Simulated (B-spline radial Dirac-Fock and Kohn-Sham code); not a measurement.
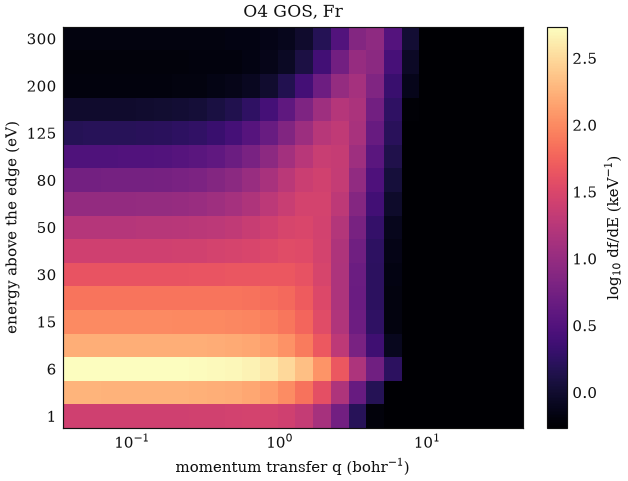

The generalised oscillator strength of one subshell against momentum transfer and energy above the edge (a Bethe surface; one row an energy, not to scale). The figure is for the francium atom, O4 (5d3/2) edge at 68.2 eV (a computed orbital energy). Method: first Born approximation, a Dirac–Hartree–Slater potential with a Latter tail, continuum alone (no white lines) (computed with a B-spline radial code).

What is the optical limit 200 eV above the edge?

0.647 keV⁻¹.

Is there a maximum at finite q at 200 eV above the edge?

Yes, 13.1 keV⁻¹ near q = 3.3 bohr⁻¹.
